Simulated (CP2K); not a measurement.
# One shape, several levels: CH2Br2 (dibromomethane)

Wanted: a comparison of 4 runs (BLYP-D3(BJ)/DZVP-MOLOPT-SR-GTH, PBE/DZVP-MOLOPT-SR-GTH, PBE/TZV2P-MOLOPT-PBE-GTH, PBE/def2-SVPD) of CH2Br2 (dibromomethane). 

The calculation is run with CP2K 2026.2.

### Step 1. Starting point

CH2Br2 has 5 atoms, charge 0, and is taken as a singlet. SMILES: `BrCBr`. The shape is that of a PBE0-D4/def2-TZVP optimisation.

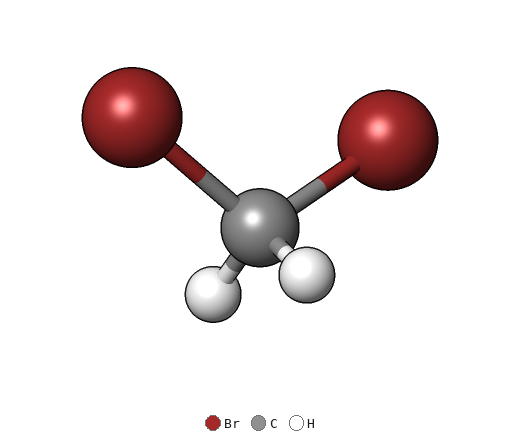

Viewed from a chosen angle; bromine red, carbon grey, hydrogen white.

### Step 2. The energy at BLYP-D3(BJ)/DZVP-MOLOPT-SR-GTH (core potential) (run 1)

molecule.inp reads:

```
&GLOBAL
  PROJECT molecule
  RUN_TYPE ENERGY
  PRINT_LEVEL MEDIUM
&END

&FORCE_EVAL
  METHOD Quickstep
  &DFT
    BASIS_SET_FILE_NAME BASIS_MOLOPT
    POTENTIAL_FILE_NAME GTH_POTENTIALS
    # Quickstep
    &QS
      METHOD GPW
      EPS_DEFAULT 1.0E-10
    &END
    # plane-wave cutoff in Ry
    &MGRID
      CUTOFF 400
      REL_CUTOFF 50
      NGRIDS 4
    &END
    &POISSON
      PERIODIC NONE
      POISSON_SOLVER WAVELET
    &END
    # self-consistent field
    &SCF
      SCF_GUESS ATOMIC
      EPS_SCF 1.0E-06
      MAX_SCF 100
      ADDED_MOS 3
      &DIAGONALIZATION
        ALGORITHM STANDARD
      &END
      &MIXING
        METHOD DIRECT_P_MIXING
        ALPHA 0.4
      &END
    &END
    &XC
      &XC_FUNCTIONAL BLYP
      &END
      &VDW_POTENTIAL
        POTENTIAL_TYPE PAIR_POTENTIAL
        &PAIR_POTENTIAL
          TYPE DFTD3(BJ)
          PARAMETER_FILE_NAME dftd3.dat
          REFERENCE_FUNCTIONAL BLYP
          R_CUTOFF 15
        &END
      &END
    &END
    # extra output
    &PRINT
      &MOMENTS
        PERIODIC F
        REFERENCE COM
        MAX_MOMENT 1
      &END
      &MO ON
        ENERGIES T
        OCCUPATION_NUMBERS T
        NDIGITS 6
        &EACH
          QS_SCF 0
        &END
        ADD_LAST NUMERIC
      &END
      &HIRSHFELD OFF
      &END
    &END
  &END
  &SUBSYS
    # vacuum box
    &CELL
      ABC 12.5 12.5 12.5
      PERIODIC NONE
    &END
    &COORD
      UNIT bohr
      Br    -1.1005198    -1.6503734     2.8351939
      C     -0.1985157     0.2344583    -0.1360036
      Br     3.0490731    -0.6503303    -1.5010662
      H     -0.1432979     2.2172535     0.3742414
      H     -1.6067396    -0.1509891    -1.5723844
    &END
    &TOPOLOGY
      &CENTER_COORDINATES
      &END
    &END
    &KIND Br
      BASIS_SET DZVP-MOLOPT-SR-GTH-q7
      POTENTIAL GTH-BLYP-q7
    &END
    &KIND C
      BASIS_SET DZVP-MOLOPT-SR-GTH-q4
      POTENTIAL GTH-BLYP-q4
    &END
    &KIND H
      BASIS_SET DZVP-MOLOPT-SR-GTH-q1
      POTENTIAL GTH-BLYP-q1
    &END
  &END
&END
```

Run with:

```bash
$ OMP_NUM_THREADS=1 cp2k.psmp -i molecule.inp -o molecule.out
```

Standard output:

```text
CP2K| version string:                                       CP2K version 2026.2
[...]
 GLOBAL| Method name                                                        CP2K
[...]
 GLOBAL| Run type                                                         ENERGY
[...]
 DFT| Spin restricted Kohn-Sham (RKS) calculation                            RKS
 DFT| Multiplicity                                                             1
[...]
 DFT| Charge                                                                   0
[...]
 FUNCTIONAL| BECKE88:
 FUNCTIONAL| LYP:
[...]
 QS| Method:                                                                 GPW
[...]
 QS| Density cutoff [a.u.]:                                                200.0
[...]
 QS| Relative density cutoff [a.u.]:                                        25.0
[...]
                             - Atoms:                                          5
[...]
                             - Spherical basis functions:                     49
[...]
 Number of electrons:                                                         20
[...]
     1 P_Mix/Diag. 0.40E+00    3.1     0.86733856       -33.3366035515 -3.33E+01
[...]
    13 DIIS/Diag.  0.31E-06    2.5     0.00000019       -33.5808385240 -5.09E-12
  *** SCF run converged in    13 steps ***
[...]
  Overlap energy of the core charge distribution:               0.00000074810099
  Self energy of the core charge distribution:                -71.46251616315627
  Core Hamiltonian energy:                                     17.58057745780800
  Hartree energy:                                              27.85652305857868
  Exchange-correlation energy:                                 -7.54574435580455
  Dispersion energy:                                           -0.00967926953924
  Total energy:                                               -33.58083852401239
[...]
                     Mulliken Population Analysis
 #  Atom  Element  Kind  Atomic population                           Net charge
       1     Br       1          7.032982                             -0.032982
       2     C        2          4.150861                             -0.150861
       3     Br       1          7.032996                             -0.032996
       4     H        3          0.891582                              0.108418
       5     H        3          0.891579                              0.108421
 # Total charge                             20.000000                 -0.000000
[...]
  Dipole moment [Debye]
    X= -0.7561472E+00 Y=  0.8929054E+00 Z= -0.5181789E+00  Total=      1.2796671
 ENERGY| Total FORCE_EVAL ( QS ) energy [hartree]            -33.580838524012385
[...]
```

Wall time 35 s (1 thread of Arm Neoverse V2, shared host); peak memory 1.4 GiB.

### Step 3. The energy at PBE/DZVP-MOLOPT-SR-GTH (core potential) (run 2)

job.inp reads:

```
&global
 project_name job
 run_type ENERGY
 print_level MEDIUM
&end

&force_eval
 method QS
 &dft
  basis_set_file_name BASIS_MOLOPT
  potential_file_name GTH_POTENTIALS
  # Quickstep
  &qs
   method GPW
   eps_default 1.0E-10
  &end
  &mgrid
   cutoff 400
   rel_cutoff 50
   ngrids 4
  &end
  # cluster boundary conditions
  &poisson
   periodic NONE
   poisson_solver WAVELET
  &end
  # SCF settings
  &scf
   scf_guess ATOMIC
   eps_scf 1.0E-06
   max_scf 40
   &ot
    minimizer DIIS
    preconditioner FULL_ALL
   &end
   &outer_scf
    eps_scf 1.0E-06
    max_scf 8
   &end
  &end
  # functional
  &xc
   &xc_functional PBE
   &end
  &end
  # extra output
  &print
   &moments
    periodic F
    reference COM
    max_moment 1
   &end
   &mo_cubes
    nlumo 3
    nhomo -1
    write_cube F
   &end
   &hirshfeld OFF
   &end
  &end
 &end
 # structure
 &subsys
  # vacuum box
  &cell
   abc 12.5 12.5 12.5
   periodic NONE
  &end
  &coord
   Br    -0.582370    -0.873340     1.500320
   C     -0.105050     0.124070    -0.071970
   Br     1.613500    -0.344140    -0.794330
   H     -0.075830     1.173320     0.198040
   H     -0.850250    -0.079900    -0.832070
  &end
  &topology
   &center_coordinates
   &end
  &end
  &kind Br
   basis_set DZVP-MOLOPT-SR-GTH-q7
   potential GTH-PBE-q7
  &end
  &kind C
   basis_set DZVP-MOLOPT-SR-GTH-q4
   potential GTH-PBE-q4
  &end
  &kind H
   basis_set DZVP-MOLOPT-SR-GTH-q1
   potential GTH-PBE-q1
  &end
 &end
&end
```

Run with:

```bash
$ OMP_NUM_THREADS=1 cp2k.psmp -i job.inp -o job.out
```

Standard output:

```text
CP2K| version string:                                       CP2K version 2026.2
[...]
 GLOBAL| Method name                                                        CP2K
[...]
 GLOBAL| Run type                                                         ENERGY
[...]
 DFT| Spin restricted Kohn-Sham (RKS) calculation                            RKS
 DFT| Multiplicity                                                             1
[...]
 DFT| Charge                                                                   0
[...]
 FUNCTIONAL| PBE:
 QS| Method:                                                                 GPW
[...]
 QS| Density cutoff [a.u.]:                                                200.0
[...]
 QS| Relative density cutoff [a.u.]:                                        25.0
[...]
                             - Atoms:                                          5
[...]
                             - Spherical basis functions:                     49
[...]
 Number of electrons:                                                         20
[...]
     1 OT DIIS     0.15E+00    3.3     0.24447329       -32.2417342763 -3.22E+01
[...]
    34 OT DIIS     0.15E+00    2.7     0.00000095       -33.6910321463 -3.66E-11
  *** SCF run converged in    34 steps ***
[...]
  Overlap energy of the core charge distribution:               0.00000076668871
  Self energy of the core charge distribution:                -71.44653503218412
  Core Hamiltonian energy:                                     17.53610731928912
  Hartree energy:                                              27.86640570708279
  Exchange-correlation energy:                                 -7.64701090720186
  Total energy:                                               -33.69103214632536
[...]
                     Mulliken Population Analysis
 #  Atom  Element  Kind  Atomic population                           Net charge
       1     Br       1          7.017114                             -0.017114
       2     C        2          4.208038                             -0.208038
       3     Br       1          7.017078                             -0.017078
       4     H        3          0.878886                              0.121114
       5     H        3          0.878885                              0.121115
 # Total charge                             20.000000                  0.000000
[...]
  Dipole moment [Debye]
    X= -0.7569429E+00 Y=  0.8940209E+00 Z= -0.5185831E+00  Total=      1.2810794
[...]
 HOMO - LUMO gap [eV] :    5.080769
 ENERGY| Total FORCE_EVAL ( QS ) energy [hartree]            -33.691032146325362
[...]
```

It took 96 s on 1 thread of Arm Neoverse V2, shared host; peak memory 1.4 GiB.

Run 3 isn't shown in full; the table further down has it.

### Step 4. A single-point energy at PBE/def2-SVPD (run 4)

mol.inp reads:

```
&GLOBAL
   PROJECT mol
   RUN_TYPE ENERGY
   PRINT_LEVEL MEDIUM
&END GLOBAL

&FORCE_EVAL
   METHOD QUICKSTEP
   &DFT
      BASIS_SET_FILE_NAME ./def2_svpd.basis
      POTENTIAL_FILE_NAME POTENTIAL
      &QS
         METHOD GAPW
         EPS_DEFAULT 1.0E-10
      &END QS
      &MGRID
         CUTOFF 280
         REL_CUTOFF 50
         NGRIDS 4
      &END MGRID
      &POISSON
         PERIODIC NONE
         POISSON_SOLVER WAVELET
      &END POISSON
      &SCF
         SCF_GUESS ATOMIC
         EPS_SCF 1.0E-07
         MAX_SCF 100
         ADDED_MOS 5
         &DIAGONALIZATION
            ALGORITHM STANDARD
         &END DIAGONALIZATION
         &MIXING
            METHOD DIRECT_P_MIXING
            ALPHA 0.4
         &END MIXING
      &END SCF
      &XC
         &XC_FUNCTIONAL
            &GGA_X_PBE
            &END GGA_X_PBE
            &GGA_C_PBE
            &END GGA_C_PBE
         &END XC_FUNCTIONAL
      &END XC
      &PRINT
         &MOMENTS
            PERIODIC F
            REFERENCE COM
            MAX_MOMENT 1
         &END MOMENTS
         &MO ON
            ENERGIES T
            OCCUPATION_NUMBERS T
            NDIGITS 6
            &EACH
               QS_SCF 0
            &END EACH
            ADD_LAST NUMERIC
         &END MO
         &LOWDIN ON
         &END LOWDIN
         &HIRSHFELD OFF
         &END HIRSHFELD
         &MO_MOLDEN ON
            NDIGITS 8
         &END MO_MOLDEN
      &END PRINT
   &END DFT
   &SUBSYS
      &CELL
         ABC 14.1 14.1 14.1
         PERIODIC NONE
      &END CELL
      &COORD
         SCALED T
         Br   0.43163156   0.42742340   0.58270887
         C    0.46548404   0.49816170   0.47119894
         Br   0.58736702   0.46495532   0.41996773
         H    0.46755638   0.57257660   0.49034858
         H    0.41263298   0.48369574   0.41729113
      &END COORD
      &KIND Br
         BASIS_SET def2-SVPD
         POTENTIAL ALL
         LEBEDEV_GRID 194
         RADIAL_GRID 100
      &END KIND
      &KIND C
         BASIS_SET def2-SVPD
         POTENTIAL ALL
         LEBEDEV_GRID 194
         RADIAL_GRID 100
      &END KIND
      &KIND H
         BASIS_SET def2-SVPD
         POTENTIAL ALL
         LEBEDEV_GRID 194
         RADIAL_GRID 100
      &END KIND
   &END SUBSYS
&END FORCE_EVAL
```

Run with:

```bash
$ OMP_NUM_THREADS=1 cp2k.psmp -i mol.inp -o mol.out
```

Standard output:

```text
CP2K| version string:                                       CP2K version 2026.2
[...]
 GLOBAL| Method name                                                        CP2K
[...]
 GLOBAL| Run type                                                         ENERGY
[...]
 DFT| Spin restricted Kohn-Sham (RKS) calculation                            RKS
 DFT| Multiplicity                                                             1
[...]
 DFT| Charge                                                                   0
[...]
 FUNCTIONAL| GGA_X_PBE:
[...]
 FUNCTIONAL| GGA_C_PBE:
[...]
 QS| Method:                                                                GAPW
[...]
 QS| Density cutoff [a.u.]:                                                140.0
[...]
 QS| Relative density cutoff [a.u.]:                                        25.0
[...]
                             - Atoms:                                          5
[...]
                             - Spherical basis functions:                    118
[...]
 Number of electrons:                                                         78
[...]
     1 P_Mix/Diag. 0.40E+00    3.3     0.61069958     -5186.4657003841 -5.19E+03
[...]
    17 DIIS/Diag.  0.52E-07    2.9     0.00000003     -5186.1441831314  1.82E-12
  *** SCF run converged in    17 steps ***
[...]
  Overlap energy of the core charge distribution:               0.00000235346946
  Self energy of the core charge distribution:              -1414.19817422879305
  Core Hamiltonian energy:                                  -4155.89892924033938
  Hartree energy:                                             294.63128121683462
  Exchange-correlation energy:                                -36.76513621760616
[...]
                     Mulliken Population Analysis
 #  Atom  Element  Kind  Atomic population                           Net charge
       1     Br       1         35.056552                             -0.056552
       2     C        2          6.127149                             -0.127149
       3     Br       1         35.056781                             -0.056781
       4     H        3          0.879799                              0.120201
       5     H        3          0.879719                              0.120281
 # Total charge                             78.000000                 -0.000000
[...]
  Dipole moment [Debye]
    X= -0.8160582E+00 Y=  0.9634008E+00 Z= -0.5610354E+00  Total=      1.3816124
 ENERGY| Total FORCE_EVAL ( QS ) energy [hartree]          -5186.144183131377758
[...]
```

Wall time 50 s (1 thread of Arm Neoverse V2, shared host); peak memory 1.2 GiB.

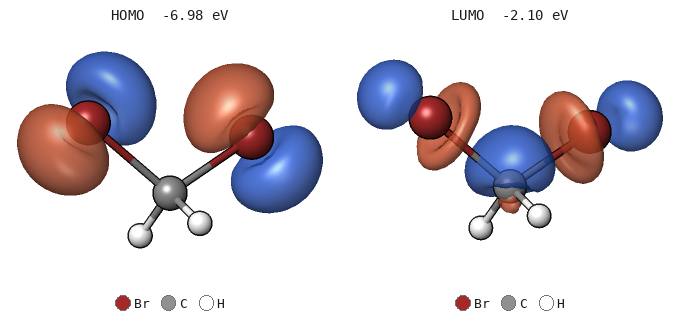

Frontier orbitals of this run, surfaces at ±0.2 Å^-3/2.

### Step 5. Overview of the runs

```
run                                            level  core potential  iteration cap   energy (Eh)  dipole moment (D)  HOMO energy (eV)  LUMO energy (eV)  wall time
  1  BLYP-D3(BJ)/DZVP-MOLOPT-SR-GTH (core potential)        GTH-BLYP            100    -33.580839               1.28             -6.59             -1.56       35 s
  2          PBE/DZVP-MOLOPT-SR-GTH (core potential)         GTH-PBE             40    -33.691032               1.28             -6.77             -1.69       96 s
  3        PBE/TZV2P-MOLOPT-PBE-GTH (core potential)         GTH-PBE             30    -33.703710               1.37             -6.87             -1.98       74 s
  4                                    PBE/def2-SVPD            none            100  -5186.144183               1.38             -6.98             -2.10       50 s
```

### Step 6. Results

| quantity | value |
| --- | --- |
| run 4: total energy | -5186.14418 Eh |
| run 4: dipole moment | 1.38 D |
| run 4: HOMO energy | -6.98 eV |
| run 4: LUMO energy | -2.10 eV |
| run 4: HOMO–LUMO gap | 4.87 eV |

**Reading.** The dipole moment (its size) runs from 1.28 D (BLYP-D3(BJ)/DZVP-MOLOPT-SR-GTH) to 1.38 D (PBE/def2-SVPD). The two ends differ in method and basis and core potential. The HOMO–LUMO gap runs from 4.87 eV (PBE/def2-SVPD) to 5.08 eV (PBE/DZVP-MOLOPT-SR-GTH). The two ends differ in basis and core potential. Totals of different functionals can't be ranked against each other. Some runs of one species differ in core potentials or relativity; totals across that change don't compare. All runs together took 4.3 min, the longest 96 s.
